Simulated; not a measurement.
# Offsets and T(E) for GaN/AlN, part 3 of 6

Wanted: offsets, T(E) and decay with thickness for GaN/AlN. The lead is GaN zinc blende(001) and the layer set into it AlN zinc blende(001), on a common net of side 3.217 Å (+0.0 % and +3.4 % against typed lattice constants near PBE's). Layer spacings come from each crystal relaxed along the normal on that net, and the joins take bond lengths estimated from both crystals. The first steps treat the bulk crystals alone. A measured valence offset exists (0.60 eV, GaN higher) and is compared at the end.

PBE DFT, plane waves, PAW files (the session's first sound run).

So far, slowest decay in the lead, at its filling level (Å⁻¹): step 6 (T(E) of the stack, stack GaN 16 / AlN 2, barrier thickness …) 0.120.

### Step 7. Transmission through the layer, stack GaN 16 / AlN 4, barrier thickness 4.28 Å

Level of this step: PBE DFT, plane waves, PAW files; ballistic transmission by layer matching, the first crystal as both leads.

System of this step: GaN (16) / AlN (4). The cell holds 20 atoms: 8 Ga, 10 N and 2 Al. Cell: a = 3.217 Å, b = 3.217 Å, c = 22.423 Å, α = 90.0°, β = 90.0°, γ = 90.0°. Regions: 0: GaN, 16 atoms (8 Ga and 8 N); 1: AlN, 4 atoms (2 Al and 2 N). The structure's axis is c.

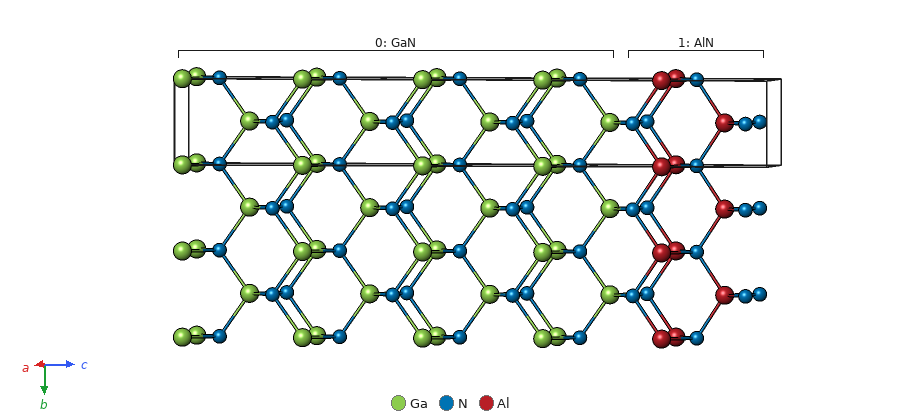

The cell of this step (gallium green, nitrogen blue, aluminium red). 1×3×1 cells are drawn. Some periodic images of atoms are drawn too.

A thicker layer on the same net, with the same lead.

Input file input.yaml:

```yaml
crystal:
  lattice:
    - [3.2173358544, 0.0, 0.0]
    - [0.0, 3.2173358544, 0.0]
    - [0.0, 0.0, 22.4227505821]
  atoms:
    - { symbol: Ga, position: [0.0, 0.0, 0.0] }
    - { symbol: "N", position: [0.5, 0.0, 0.0506952064] }
    - { symbol: Ga, position: [0.5, 0.5, 0.1013904129] }
    - { symbol: "N", position: [0.0, 0.5, 0.1520856193] }
    - { symbol: Ga, position: [0.0, 0.0, 0.2027808257] }
    - { symbol: "N", position: [0.5, 0.0, 0.2534760322] }
    - { symbol: Ga, position: [0.5, 0.5, 0.3041712386] }
    - { symbol: "N", position: [0.0, 0.5, 0.354866445] }
    - { symbol: Ga, position: [0.0, 0.0, 0.4055616515] }
    - { symbol: "N", position: [0.5, 0.0, 0.4562568579] }
    - { symbol: Ga, position: [0.5, 0.5, 0.5069520643] }
    - { symbol: "N", position: [0.0, 0.5, 0.5576472708] }
    - { symbol: Ga, position: [0.0, 0.0, 0.6083424772] }
    - { symbol: "N", position: [0.5, 0.0, 0.6590376837] }
    - { symbol: Ga, position: [0.5, 0.5, 0.7097328901] }
    - { symbol: "N", position: [0.0, 0.5, 0.7604280965] }
    - { symbol: Al, position: [0.0, 0.0, 0.8090048255] }
    - { symbol: "N", position: [0.5, 0.0, 0.8562139584] }
    - { symbol: Al, position: [0.5, 0.5, 0.9034230914] }
    - { symbol: "N", position: [0.0, 0.5, 0.9506322243] }
kpoints:
  mp_grid: { grid: [8, 8, 1] }
scf:
  occupations: { method: fixed }
  max_iter: 120
hamiltonian:
  xc: pbe
output:
  eigenvalues: true
  transmission:
    leads: [[7, 9]]
    kpoints: [[0.0, 0.0]]
    e_range: [-1.5, 3.5]
    de: 0.06
  write_potential: true
  write_density: true
  volumetric_format: npy
  elf: true
```

Run with:

```sh
$ dft run input.yaml --threads 8 --pin off --max-ram 20480MiB --backend cpu --events-out ev --progress --plain --runs-dir out
```

Numbers of over 12 decimals in the logs are rounded to 6 here.

The program printed:

```text
[...]
Crystal: 20 atoms, lattice volume = 232.103 Å³
Basis set: ecut = 420 eV, 4539 PW (Γ)
Bands: 100, of which v1, the nominal top of the filled ones, is band 80 counted from 1 (79 counted from 0)
Symmetry: 4 space group operations
[...]
k-points: 25 of 64
[...]
SCF iter   1: F=—  HF=-35191.600018 eV  |F-HF|=—  |Δ(HF+E_count)|=         —  Δρ=9.53e-4  dr2=1.39e-2  ethr=1.77e-3  ⟨swp⟩=4.9  Hψ=7847  notcnv=0  defer=434
[...]
SCF iter   7: F=-35191.599321 eV  HF=-35191.599321 eV  |F-HF|=1.49e-8  |Δ(HF+E_count)|=   4.17e-7  Δρ=5.15e-6  dr2=5.35e-8  ethr=6.25e-11  ⟨swp⟩=12.9  Hψ=11110  notcnv=0
SCF 1 converged in 7 iterations: F = -35191.599321 eV  dr2 = 5.35e-8
[...]
transmission: 3 of 29 steps passed
transmission: 14 of 29 steps passed
transmission: 25 of 29 steps passed
transmission: 29 of 29 steps passed
SCF converged after 7 iterations
Free energy (F): -35191.599321 eV
[...]
Internal energy: -35191.599321 eV  (E = F + TS)
E sigma→0 (E₀):  -35191.599321 eV
Fermi energy:    8.809609 eV
[...]
--- Band table (eV; the first three rows and the last of 25) ---
  k-point 0: bands = [... 76 lower, 8.5558, 8.7735, 8.8076, 8.8096, 10.6024, 11.6286, 11.8905, 11.9011, ... 16 higher]
  k-point 1: bands = [... 76 lower, 8.5383, 8.5721, 8.6483, 8.7697, 11.4527, 12.0061, 12.2740, 12.4274, ... 16 higher]
  k-point 2: bands = [... 76 lower, 8.2613, 8.2897, 8.4588, 8.6276, 12.6499, 12.7334, 12.9783, 13.4218, ... 16 higher]
  k-point 24: bands = [... 76 lower, 6.3159, 6.3177, 6.3194, 6.3361, 11.9316, 12.0391, 12.7578, 12.8965, ... 16 higher]
--- Transmission ---
  basis      : 89 plane waves across, 29 finite elements along
  points     : 1, as listed
[...]
channels       : 0.000000e0 a spin
[...]
slowest decay  : 0.1194 /Å at (0.0000, 0.0000)
  junction   : crystal 0 to crystal 0, 9.04 to 29.19 Å
    transmission   : 0.000000e0 a spin
[...]
```

Elapsed: 9.3 s, on 8 threads of Arm Neoverse V2, shared host; peak memory 1.3 GiB; 71 s of CPU time.

This step gave:

* free energy: -35191.5993 eV
* Fermi energy: 8.810 eV
* gap on the k-mesh: 1.793 eV
* potential step in the lower lead: 1.9 meV

One spin. Table of transmission, mean over the listed wavevectors by energy, zero at the highest filled level on the SCF mesh:

```tsv
energy (eV)	transmission, mean over the listed wavevectors
-1.5000	2.21
-1.2600	1.80
-1.0200	1.43
-0.7800	1.15
-0.4800	0.889
-0.2400	0.710
0.0000	0.393
0.2400	0
0.4800	0
0.7200	0
1.0200	0
1.2600	0
1.5000	0
1.7400	0.247
1.9800	0.455
2.2200	0.561
2.5200	0.647
2.7600	0.700
3.0000	0.743
3.2400	0.784
```

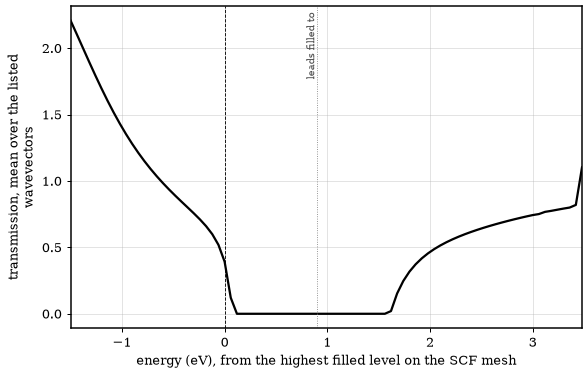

Transmission, mean over the listed wavevectors against energy.

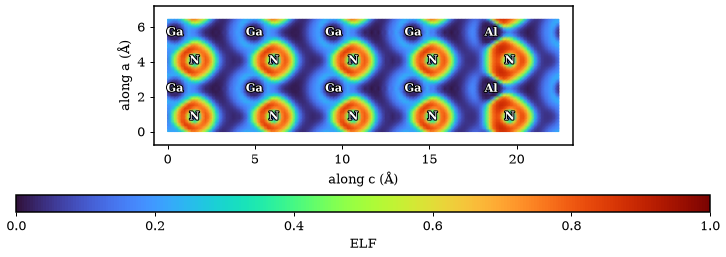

ELF in the ca plane at fractional y = 0.000, with atoms of Ga and N and Al within 0.2 Å of it. It is the smooth field of the valence electrons, not physical close to the nuclei. The map starts off the cell's origin, so that atoms lie inside it.

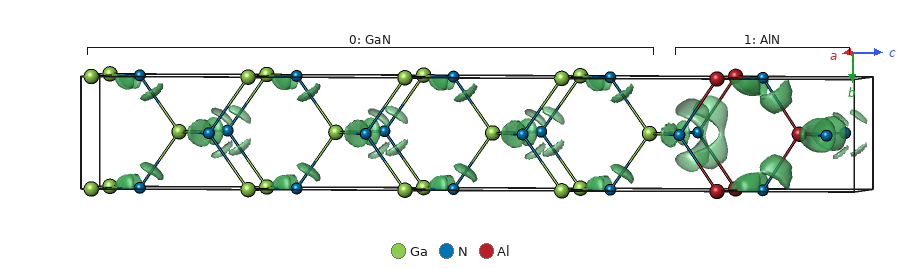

Surface of ELF = 0.82.

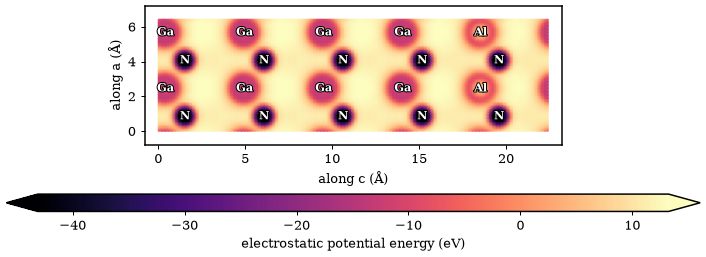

Electrostatic potential energy in the ca plane at fractional y = 0.000, with atoms of Ga and N and Al within 0.2 Å of it. With pseudopotentials it is smooth inside the atoms' cores, unlike the true potential. The map starts off the cell's origin, so that atoms lie inside it.

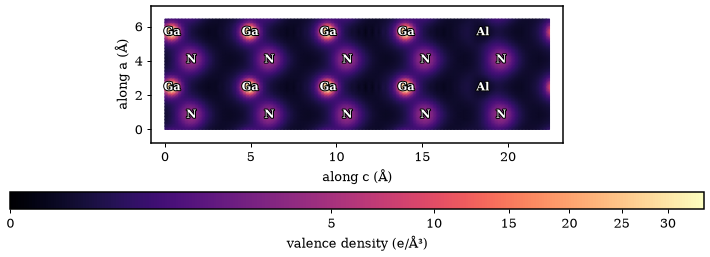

Valence density in the ca plane at fractional y = 0.000, with atoms of Ga and N and Al within 0.2 Å of it. It is the smooth field of the valence electrons, not physical close to the nuclei. The map starts off the cell's origin, so that atoms lie inside it. The colour scale is stretched toward low values.

At the listed wavevectors the lead's channels close after +0.06 eV and open again at +1.62 eV (grid energies). At +1.82 eV, 0.2 eV over the upper of these grid energies, the mean transmission is 0.34, and at -0.14 eV it is 0.62. In the worse lead the potential repeats within 1.9 meV, which the program lets pass.

### Step 8. Transmission through the layer, stack GaN 16 / AlN 6, barrier thickness 6.4 Å

System of this step: GaN (16) / AlN (6). The cell holds 22 atoms: 8 Ga, 11 N and 3 Al. Its edges and angles: a = 3.217 Å, b = 3.217 Å, c = 24.645 Å, α = 86.3°, β = 86.3°, γ = 90.0°. Regions: 0: GaN, 16 atoms (8 Ga and 8 N); 1: AlN, 6 atoms (3 Al and 3 N). The structure's axis is c.

A thicker layer on the same net, with the same lead.

Input file input.yaml:

```yaml
crystal:
  lattice:
    - [3.2173358544, 0.0, 0.0]
    - [0.0, 3.2173358544, 0.0]
    - [1.6086679272, 1.6086679272, 24.5398678089]
  atoms:
    - { symbol: Ga, position: [0.0, 0.0, 0.0] }
    - { symbol: "N", position: [0.4768391994, -0.0231608006, 0.0463216012] }
    - { symbol: Ga, position: [0.4536783988, 0.4536783988, 0.0926432024] }
    - { symbol: "N", position: [-0.0694824018, 0.4305175982, 0.1389648035] }
    - { symbol: Ga, position: [-0.0926432024, -0.0926432024, 0.1852864047] }
    - { symbol: "N", position: [0.3841959971, -0.1158040029, 0.2316080059] }
    - { symbol: Ga, position: [0.3610351965, 0.3610351965, 0.2779296071] }
    - { symbol: "N", position: [-0.1621256041, 0.3378743959, 0.3242512082] }
    - { symbol: Ga, position: [-0.1852864047, -0.1852864047, 0.3705728094] }
    - { symbol: "N", position: [0.2915527947, -0.2084472053, 0.4168944106] }
    - { symbol: Ga, position: [0.2683919941, 0.2683919941, 0.4632160118] }
    - { symbol: "N", position: [-0.2547688065, 0.2452311935, 0.509537613] }
    - { symbol: Ga, position: [-0.2779296071, -0.2779296071, 0.5558592141] }
    - { symbol: "N", position: [0.1989095923, -0.3010904077, 0.6021808153] }
    - { symbol: Ga, position: [0.1757487918, 0.1757487918, 0.6485024165] }
    - { symbol: "N", position: [-0.3474120088, 0.1525879912, 0.6948240177] }
    - { symbol: Al, position: [-0.3696049539, -0.3696049539, 0.7392099078] }
    - { symbol: "N", position: [0.108826906, -0.391173094, 0.782346188] }
    - { symbol: Al, position: [0.0872587659, 0.0872587659, 0.8254824682] }
    - { symbol: "N", position: [-0.4343093742, 0.0656906258, 0.8686187484] }
    - { symbol: Al, position: [-0.4558775143, -0.4558775143, 0.9117550286] }
    - { symbol: "N", position: [0.0225543456, -0.4774456544, 0.9548913087] }
kpoints:
  mp_grid: { grid: [8, 8, 1] }
scf:
  occupations: { method: fixed }
  max_iter: 120
hamiltonian:
  xc: pbe
output:
  eigenvalues: true
  transmission:
    leads: [[7, 9]]
    kpoints: [[0.0, 0.0]]
    e_range: [-1.5, 3.5]
    de: 0.06
  write_potential: true
  write_density: true
  volumetric_format: npy
```

The program printed:

```text
[...]
Crystal: 22 atoms, lattice volume = 254.018 Å³
Basis set: ecut = 420 eV, 4943 PW (Γ)
Bands: 106, of which v1, the nominal top of the filled ones, is band 84 counted from 1 (83 counted from 0)
Symmetry: 1 space group operations
k-points: 34 of 64 (time reversal used)
[...]
k-point 33: bands = [... 80 lower, 6.1589, 6.1632, 6.2065, 6.2189, 11.7312, 11.8309, 12.2515, 12.5558, ... 18 higher]
--- Transmission ---
  basis      : 89 plane waves across, 31 finite elements along
  points     : 1, as listed
[...]
channels       : 0.000000e0 a spin
[...]
slowest decay  : 0.1194 /Å at (0.0000, 0.0000)
  junction   : crystal 0 to crystal 0, 9.04 to 31.30 Å
    transmission   : 0.000000e0 a spin
[...]
[key lines of the parts left out:]
SCF converged after 7 iterations
Free energy (F): -36115.774068 eV
Fermi energy:    8.674738 eV
```

Wall time 15 s (8 threads); peak memory 1.6 GiB.

At the listed wavevectors the lead's channels close after +0.06 eV and open again at +1.62 eV (grid energies). At +1.82 eV, 0.2 eV over the upper of these grid energies, the mean transmission is 0.13, and at -0.14 eV it is 0.30. In the worse lead the potential repeats within 1.7 meV, which the program lets pass.

### Step 9. T(E) of the stack, stack GaN 16 / AlN 8, barrier thickness 8.52 Å

System of this step: GaN (16) / AlN (8). The cell holds 24 atoms: 8 Ga, 12 N and 4 Al. Its edges and angles: a = 3.217 Å, b = 3.217 Å, c = 26.657 Å, α = 90.0°, β = 90.0°, γ = 90.0°. Regions: 0: GaN, 16 atoms (8 Ga and 8 N); 1: AlN, 8 atoms (4 Al and 4 N). The structure's axis is c.

A thicker layer on the same net, with the same lead.

Input file input.yaml:

```yaml
crystal:
  lattice:
    - [3.2173358544, 0.0, 0.0]
    - [0.0, 3.2173358544, 0.0]
    - [0.0, 0.0, 26.6569850356]
  atoms:
    - { symbol: Ga, position: [0.0, 0.0, 0.0] }
    - { symbol: "N", position: [0.5, 0.0, 0.0426427058] }
    - { symbol: Ga, position: [0.5, 0.5, 0.0852854115] }
    - { symbol: "N", position: [0.0, 0.5, 0.1279281173] }
    - { symbol: Ga, position: [0.0, 0.0, 0.1705708231] }
    - { symbol: "N", position: [0.5, 0.0, 0.2132135289] }
    - { symbol: Ga, position: [0.5, 0.5, 0.2558562346] }
    - { symbol: "N", position: [0.0, 0.5, 0.2984989404] }
    - { symbol: Ga, position: [0.0, 0.0, 0.3411416462] }
    - { symbol: "N", position: [0.5, 0.0, 0.3837843519] }
    - { symbol: Ga, position: [0.5, 0.5, 0.4264270577] }
    - { symbol: "N", position: [0.0, 0.5, 0.4690697635] }
    - { symbol: Ga, position: [0.0, 0.0, 0.5117124692] }
    - { symbol: "N", position: [0.5, 0.0, 0.554355175] }
    - { symbol: Ga, position: [0.5, 0.5, 0.5969978808] }
    - { symbol: "N", position: [0.0, 0.5, 0.6396405866] }
    - { symbol: Al, position: [0.0, 0.0, 0.6805013169] }
    - { symbol: "N", position: [0.5, 0.0, 0.7202116822] }
    - { symbol: Al, position: [0.5, 0.5, 0.7599220475] }
    - { symbol: "N", position: [0.0, 0.5, 0.7996324128] }
    - { symbol: Al, position: [0.0, 0.0, 0.8393427781] }
    - { symbol: "N", position: [0.5, 0.0, 0.8790531434] }
    - { symbol: Al, position: [0.5, 0.5, 0.9187635087] }
    - { symbol: "N", position: [0.0, 0.5, 0.958473874] }
kpoints:
  mp_grid: { grid: [8, 8, 1] }
scf:
  occupations: { method: fixed }
  max_iter: 120
hamiltonian:
  xc: pbe
output:
  eigenvalues: true
  transmission:
    leads: [[7, 9]]
    kpoints: [[0.0, 0.0]]
    e_range: [-1.5, 3.5]
    de: 0.06
  write_potential: true
  write_density: true
  volumetric_format: npy
```

The program printed:

```text
[...]
Crystal: 24 atoms, lattice volume = 275.933 Å³
Basis set: ecut = 420 eV, 5401 PW (Γ)
Bands: 112, of which v1, the nominal top of the filled ones, is band 88 counted from 1 (87 counted from 0)
Symmetry: 4 space group operations
[...]
k-points: 25 of 64
[...]
k-point 24: bands = [... 84 lower, 6.1094, 6.1136, 6.1140, 6.1359, 11.4957, 11.6081, 12.3508, 12.3698, ... 20 higher]
--- Transmission ---
  basis      : 89 plane waves across, 35 finite elements along
  points     : 1, as listed
[...]
channels       : 0.000000e0 a spin
[...]
slowest decay  : 0.1184 /Å at (0.0000, 0.0000)
  junction   : crystal 0 to crystal 0, 9.04 to 33.42 Å
    transmission   : 0.000000e0 a spin
[...]
[key lines of the parts left out:]
SCF converged after 7 iterations
Free energy (F): -37039.948686 eV
Fermi energy:    8.563129 eV
```

Wall time 13 s (8 threads); peak memory 1.7 GiB.

At the listed wavevectors the lead's channels close after +0.06 eV and open again at +1.62 eV (grid energies). At +1.82 eV, 0.2 eV over the upper of these grid energies, the mean transmission is 0.052, and at -0.14 eV it is 0.15. In the worse lead the potential repeats within 1.6 meV, which the program lets pass.

### Step 10. T(E) of the stack, stack GaN 16 / AlN 10, barrier thickness 10.63 Å

System of this step: GaN (16) / AlN (10). The cell holds 26 atoms: 8 Ga, 13 N and 5 Al. Its edges and angles: a = 3.217 Å, b = 3.217 Å, c = 28.864 Å, α = 86.8°, β = 86.8°, γ = 90.0°. Regions: 0: GaN, 16 atoms (8 Ga and 8 N); 1: AlN, 10 atoms (5 Al and 5 N). The structure's axis is c.

A thicker layer on the same net, with the same lead.

Input file input.yaml:

```yaml
crystal:
  lattice:
    - [3.2173358544, 0.0, 0.0]
    - [0.0, 3.2173358544, 0.0]
    - [1.6086679272, 1.6086679272, 28.7741022624]
  atoms:
    - { symbol: Ga, position: [0.0, 0.0, 0.0] }
    - { symbol: "N", position: [0.4802474121, -0.0197525879, 0.0395051758] }
    - { symbol: Ga, position: [0.4604948242, 0.4604948242, 0.0790103517] }
    - { symbol: "N", position: [-0.0592577638, 0.4407422362, 0.1185155275] }
    - { symbol: Ga, position: [-0.0790103517, -0.0790103517, 0.1580207034] }
    - { symbol: "N", position: [0.4012370604, -0.0987629396, 0.1975258792] }
    - { symbol: Ga, position: [0.3814844725, 0.3814844725, 0.2370310551] }
    - { symbol: "N", position: [-0.1382681155, 0.3617318845, 0.2765362309] }
    - { symbol: Ga, position: [-0.1580207034, -0.1580207034, 0.3160414067] }
    - { symbol: "N", position: [0.3222267087, -0.1777732913, 0.3555465826] }
    - { symbol: Ga, position: [0.3024741208, 0.3024741208, 0.3950517584] }
    - { symbol: "N", position: [-0.2172784671, 0.2827215329, 0.4345569343] }
    - { symbol: Ga, position: [-0.2370310551, -0.2370310551, 0.4740621101] }
    - { symbol: "N", position: [0.243216357, -0.256783643, 0.513567286] }
    - { symbol: Ga, position: [0.2234637691, 0.2234637691, 0.5530724618] }
    - { symbol: "N", position: [-0.2962888188, 0.2037111812, 0.5925776376] }
    - { symbol: Al, position: [-0.3152159754, -0.3152159754, 0.6304319508] }
    - { symbol: "N", position: [0.1663897303, -0.3336102697, 0.6672205395] }
    - { symbol: Al, position: [0.1479954359, 0.1479954359, 0.7040091282] }
    - { symbol: "N", position: [-0.3703988584, 0.1296011416, 0.7407977169] }
    - { symbol: Al, position: [-0.3887931528, -0.3887931528, 0.7775863056] }
    - { symbol: "N", position: [0.0928125529, -0.4071874471, 0.8143748943] }
    - { symbol: Al, position: [0.0744182585, 0.0744182585, 0.851163483] }
    - { symbol: "N", position: [-0.4439760358, 0.0560239642, 0.8879520717] }
    - { symbol: Al, position: [-0.4623703302, -0.4623703302, 0.9247406604] }
    - { symbol: "N", position: [0.0192353754, -0.4807646246, 0.9615292491] }
kpoints:
  mp_grid: { grid: [8, 8, 1] }
scf:
  occupations: { method: fixed }
  max_iter: 120
hamiltonian:
  xc: pbe
output:
  eigenvalues: true
  transmission:
    leads: [[7, 9]]
    kpoints: [[0.0, 0.0]]
    e_range: [-1.5, 3.5]
    de: 0.06
  write_potential: true
  write_density: true
  volumetric_format: npy
```

The program printed:

```text
[...]
Crystal: 26 atoms, lattice volume = 297.848 Å³
Basis set: ecut = 420 eV, 5837 PW (Γ)
Bands: 118, of which v1, the nominal top of the filled ones, is band 92 counted from 1 (91 counted from 0)
Symmetry: 1 space group operations
k-points: 34 of 64 (time reversal used)
[...]
k-point 33: bands = [... 88 lower, 6.0076, 6.0181, 6.0344, 6.0478, 11.3706, 11.4257, 11.9160, 12.1395, ... 22 higher]
--- Transmission ---
  basis      : 89 plane waves across, 37 finite elements along
  points     : 1, as listed
[...]
channels       : 0.000000e0 a spin
[...]
slowest decay  : 0.1184 /Å at (0.0000, 0.0000)
  junction   : crystal 0 to crystal 0, 9.04 to 35.54 Å
    transmission   : 0.000000e0 a spin
[...]
[key lines of the parts left out:]
SCF converged after 7 iterations
Free energy (F): -37964.123270 eV
Fermi energy:    8.468686 eV
```

It took 20 s on 8 threads; peak memory 2 GiB; 2.6 min of CPU time.

At the listed wavevectors the lead's channels close after +0.06 eV and open again at +1.62 eV (grid energies). At +1.82 eV, 0.2 eV over the upper of these grid energies, the mean transmission is 0.019, and at -0.14 eV it is 0.073. In the worse lead the potential repeats within 1.5 meV, which the program lets pass.

[end of part 3 of 6]

[Logs are printed without paths, hosts, clocks, repeated set-up lines and the standing remarks that a program may print on its own settings, such as how far it seeks lower states.]

[Hosts, paths, dates, database ids (printed as entryN), source tags and the programs' standing remarks are cut or masked in the printed files.]
